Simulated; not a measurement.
Geometry relaxation, with input and output: CF2In

The run: geometry relaxation of CF2In, multiplicity 2. Method and program: wB97X-V/def2-SVP, UKS, core potentials def2-SVP.

Figures and captions count atoms from 1; the log counts them from 0 in places.

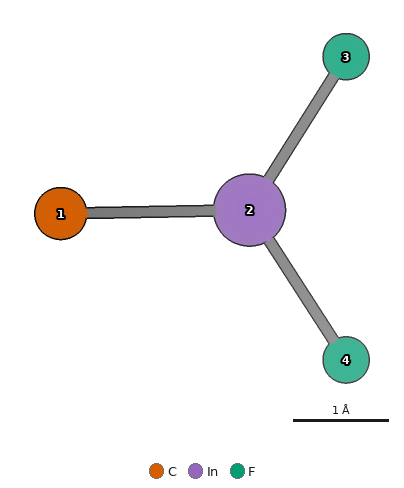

The starting structure (ball-and-stick view, seen at a tilt; atoms are numbered from 1 in the order of the input). Sticks mark near contacts.

**Input file**
```yaml
basis:
  gaussian: {orbitals: def2-SVP}
crystal:
  periodic: [false, false, false]
  atoms:
    - symbol: C
      position_ang: [0.724900, -0.890300, 0.878600]
    - symbol: In
      position_ang: [-0.306000, 0.372300, -0.400300]
    - symbol: F
      position_ang: [-1.872100, -0.154800, -1.375500]
    - symbol: F
      position_ang: [0.205100, 2.191400, -0.733700]
magnetization: {spin_polarized: true, initial_magnetization: 1}
hamiltonian: {xc: {name: wB97X-V}}
relax: {}
```

Command:
```bash
dft run molecule.yaml --threads 1 --pin off --max-ram 3480MiB --events-out events.jsonl --progress --plain --runs-dir runs
```

**The program's output**
```
The last accepted step is kept in runs//last_step.txt (removed where the run ends without a failure and the disk answers)
Functional definition: wB97X-V
  name "wB97X-V"
  parameter omega = 0.3/bohr
  parameter cx = 0.167
  parameter cx1 = 0.603
  parameter cx2 = 1.194
  parameter css0 = 0.556
  parameter css1 = -0.257
  parameter cos0 = 1.219
  parameter cos1 = -1.850
  parameter b = 6.0
  parameter c = 0.01
  exchange = spin_sum(e_x_unif_sr(omega)*poly(b97_u_x, 1 - cx, cx1, cx2)) + cx*exact_x_sr(omega) + exact_x_lr(omega)
  correlation = spin_sum(e_c_pw_same_spin*poly(b97_u_same, css0, css1))
      + integral(e_c_pw_opposite_spin*poly(b97_u_opposite, cos0, cos1)) + vv10(b, c)
810 factors; integrals over basis functions are off by at most 1.3e-4 eV
206 factors; integrals over basis functions are off by at most 9.4e-7 eV
mean field evaluation 1: about -11625.4240 eV, gradient 3.8e1 eV
mean field evaluation 2: about -11619.6788 eV, gradient 6.0e1 eV
mean field evaluation 4: about -11631.3817 eV, gradient 6.0e-1 eV
mean field evaluation 8: about -11631.4105 eV, gradient 3.1e-2 eV
mean field evaluation 16: about -11631.4105 eV, gradient 2.4e-3 eV
mean field evaluation 32: about -11631.4933 eV, gradient 2.0e-5 eV
mean field evaluation 64: about -11631.4920 eV, gradient 1.2e-1 eV
mean field -11631.49328568 eV, -427.4494941393 hartree, gradient 6.5e-6 eV, S^2 1.190846; 7 other end points of the search recorded, 0 dependent functions left out
the calculation of the forces begins
reference -11631.49328343 eV, -427.4494940566 hartree; 23, 22 occupied and 45, 46 virtual orbitals, 810 factors
relax step   1: F+E_penalty+E_count = -11631.49328568 eV  Δ(F+E_penalty+E_count) = +0.000e0 eV  max|allowed force component| = 9.872e-1 eV/Å  Δτ_max = 0.0000 Å  (244 SCF iters, accepted)
these checks for a lower state are left out or cut short: starts, cluster_reference, orbital_swaps, neighbouring_geometries, increment
810 factors; integrals over basis functions are off by at most 1.4e-4 eV
206 factors; integrals over basis functions are off by at most 1.0e-6 eV
mean field -11631.60361115 eV, -427.4535485256 hartree, gradient 1.9e-7 eV, S^2 1.093901; 0 other end points of the search recorded, 0 dependent functions left out
the calculation of the forces begins
reference -11631.60360891 eV, -427.4535484435 hartree; 23, 22 occupied and 45, 46 virtual orbitals, 810 factors
relax step   2: F+E_penalty+E_count = -11631.60361115 eV  Δ(F+E_penalty+E_count) = -1.103e-1 eV  max|allowed force component| = 1.248e-1 eV/Å  Δτ_max = 0.0956 Å  (128 SCF iters, accepted)
these checks for a lower state are left out or cut short: starts, cluster_reference, orbital_swaps, neighbouring_geometries, increment
810 factors; integrals over basis functions are off by at most 1.4e-4 eV
206 factors; integrals over basis functions are off by at most 1.0e-6 eV
mean field evaluation 96: about -11631.6056 eV, gradient 6.8e-6 eV
mean field -11631.60562752 eV, -427.4536226260 hartree, gradient 6.8e-6 eV, S^2 1.077770; 0 other end points of the search recorded, 0 dependent functions left out
the calculation of the forces begins
reference -11631.60562529 eV, -427.4536225439 hartree; 23, 22 occupied and 45, 46 virtual orbitals, 810 factors
relax step   3: F+E_penalty+E_count = -11631.60562752 eV  Δ(F+E_penalty+E_count) = -2.016e-3 eV  max|allowed force component| = 4.956e-3 eV/Å  Δτ_max = 0.0152 Å  (76 SCF iters, accepted)
these checks for a lower state are left out or cut short: starts, cluster_reference, orbital_swaps, neighbouring_geometries, increment
810 factors; integrals over basis functions are off by at most 1.4e-4 eV
206 factors; integrals over basis functions are off by at most 1.0e-6 eV
mean field -11631.60563498 eV, -427.4536229001 hartree, gradient 1.8e-6 eV, S^2 1.077708; 0 other end points of the search recorded, 0 dependent functions left out
the calculation of the forces begins
reference -11631.60563275 eV, -427.4536228180 hartree; 23, 22 occupied and 45, 46 virtual orbitals, 810 factors
relax step   4: F+E_penalty+E_count = -11631.60563498 eV  Δ(F+E_penalty+E_count) = -7.459e-6 eV  max|allowed force component| = 2.608e-3 eV/Å  Δτ_max = 0.0012 Å  (63 SCF iters, accepted)
these checks for a lower state are left out or cut short: starts, cluster_reference, orbital_swaps, neighbouring_geometries, increment
810 factors; integrals over basis functions are off by at most 1.4e-4 eV
206 factors; integrals over basis functions are off by at most 1.0e-6 eV
mean field -11631.60563709 eV, -427.4536229775 hartree, gradient 5.0e-6 eV, S^2 1.077814; 0 other end points of the search recorded, 0 dependent functions left out
the calculation of the forces begins
reference -11631.60563485 eV, -427.4536228954 hartree; 23, 22 occupied and 45, 46 virtual orbitals, 810 factors
relax step   5: F+E_penalty+E_count = -11631.60563709 eV  Δ(F+E_penalty+E_count) = -2.108e-6 eV  max|allowed force component| = 5.834e-4 eV/Å  Δτ_max = 0.0011 Å  (61 SCF iters, accepted)
810 factors; integrals over basis functions are off by at most 1.4e-4 eV
206 factors; integrals over basis functions are off by at most 1.0e-6 eV
mean field evaluation 128: about -11631.5640 eV, gradient 6.0e-2 eV
mean field evaluation 160: about -11631.5342 eV, gradient 2.9e0 eV
```

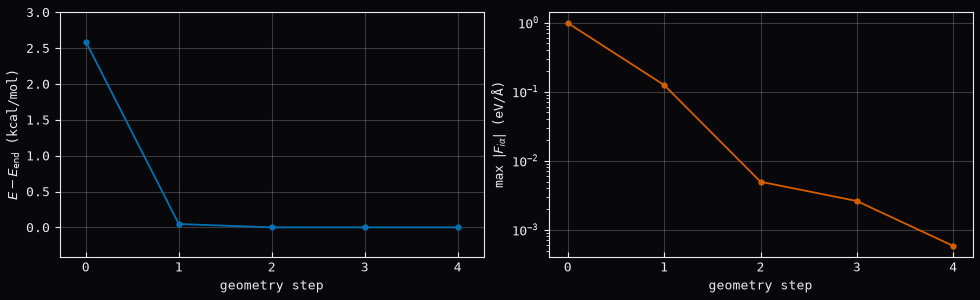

Progress of the relaxation, step by step (the first geometry is step 0 here and step 1 in the log).

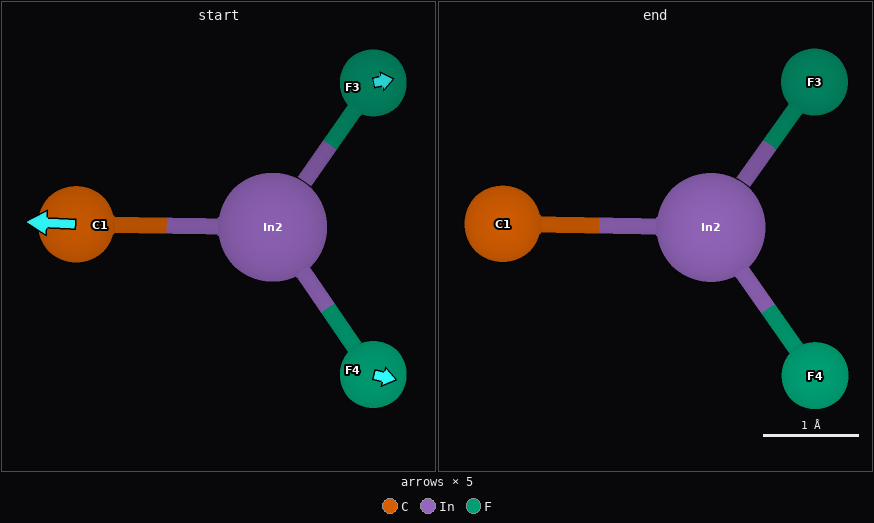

Before (left) and after (right) the relaxation, at one scale (ball-and-stick view, seen at a tilt). The teal arrows give the displacements, magnified 5 times. C1 moves most after the best rigid fit: 0.11 Å. By element the largest moves are C 0.11 Å, F 0.05 Å, In 0.01 Å. Among the contacts that change: C1–In2 2.072 → 2.196 Å, In2–F3 1.919 → 1.946 Å. After 4 geometry steps the energy has fallen by 2.59 kcal/mol. The largest force component goes from 0.99 to 0.00058 eV/Å. (Atoms are counted from 1 in the order of the input.)

```
mean field -11631.60563709 eV, -427.4536229775 hartree, gradient 5.0e-6 eV, S^2 1.077814; 5 other end points of the search recorded, 0 dependent functions left out
the calculation of the forces begins
reference -11631.60563485 eV, -427.4536228954 hartree; 23, 22 occupied and 45, 46 virtual orbitals, 810 factors
Total energy: -11631.60563485 eV, -427.4536228954 hartree
Atom 0 at     0.777212    -0.960188     0.945784 Å, force    -0.000195    -0.000019    -0.000140 eV/Å
Atom 1 at    -0.311468     0.382640    -0.408487 Å, force     0.000583     0.000434     0.000269 eV/Å
Atom 2 at    -1.901040    -0.134783    -1.405309 Å, force    -0.000142    -0.000053    -0.000086 eV/Å
Atom 3 at     0.187196     2.230931    -0.762889 Å, force    -0.000246    -0.000362    -0.000042 eV/Å
Dipole moment:     0.240327    -0.283777     0.293950 e Å
```

**Trajectory as extended XYZ (Å, eV, eV/Å), 5 frames, from step=1 to step=5**
```
4
Properties=species:S:1:pos:R:3:forces:R:3 step=1 energy=-11631.49329
C     0.7249   -0.8903    0.8786    0.7942  -0.9777   0.9872
In   -0.3060    0.3723   -0.4003   -0.3563   0.4159  -0.4338
F    -1.8721   -0.1548   -1.3755   -0.5923  -0.1497  -0.3885
F     0.2051    2.1914   -0.7337    0.1544   0.7115  -0.1649
4
Properties=species:S:1:pos:R:3:forces:R:3 step=2 energy=-11631.60361
C     0.7717   -0.9495    0.9374    0.0990  -0.1248   0.1242
In   -0.3101    0.3782   -0.4057   -0.0744   0.0977  -0.0949
F    -1.8984   -0.1350   -1.4032   -0.0329  -0.0106  -0.0207
F     0.1887    2.2249   -0.7593    0.0082   0.0376  -0.0087
4
Properties=species:S:1:pos:R:3:forces:R:3 step=3 energy=-11631.60563
C     0.7785   -0.9596    0.9465    0.0003  -0.0023   0.0011
In   -0.3116    0.3813   -0.4081    0.0004   0.0050  -0.0017
F    -1.9012   -0.1327   -1.4063   -0.0026  -0.0040  -0.0004
F     0.1863    2.2296   -0.7631    0.0019   0.0013   0.0009
4
Properties=species:S:1:pos:R:3:forces:R:3 step=4 energy=-11631.60563
C     0.7779   -0.9598    0.9462   -0.0006  -0.0005  -0.0002
In   -0.3116    0.3820   -0.4083    0.0006   0.0026  -0.0006
F    -1.9013   -0.1338   -1.4059   -0.0004  -0.0015   0.0003
F     0.1869    2.2303   -0.7629    0.0004  -0.0005   0.0005
4
Properties=species:S:1:pos:R:3:forces:R:3 step=5 energy=-11631.60564
C     0.7772   -0.9602    0.9458   -0.0002   0.0000  -0.0001
In   -0.3115    0.3826   -0.4085    0.0006   0.0004   0.0003
F    -1.9010   -0.1348   -1.4053   -0.0001  -0.0001  -0.0001
F     0.1872    2.2309   -0.7629   -0.0002  -0.0004   0.0000
```

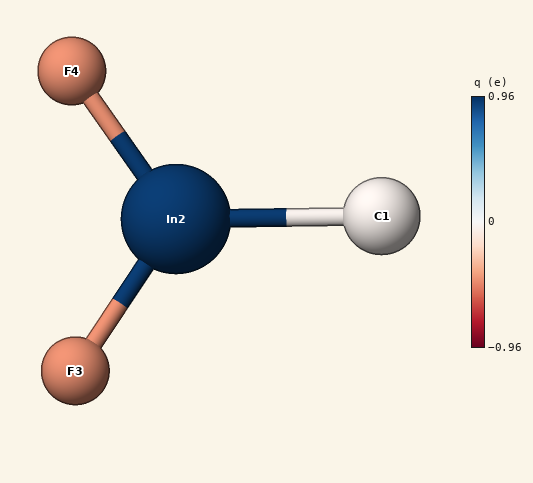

Mulliken charges, as the colour of each atom (ball-and-stick view, seen on its broad side; atoms are numbered from 1 in the order of the input). By element: C −0.04, In +0.91 and F −0.44 e.

**Key numbers**

- outcome: converged
- total energy: −427.453623 hartree
- basis functions: 68
- largest force: 0.001 eV/Å
- ⟨S²⟩: 1.078
- SCF solution under orbital rotations: stable
- dipole moment: 2.28 D
- hardware: 1 thread of Arm Neoverse V2, 24 GiB of memory available, shared host
- wall time: 2.2 min
- peak memory: 0.31 GiB

**Remarks**

⟨S²⟩ is 1.08 against 0.75 for a pure state: the solution is spin-contaminated.
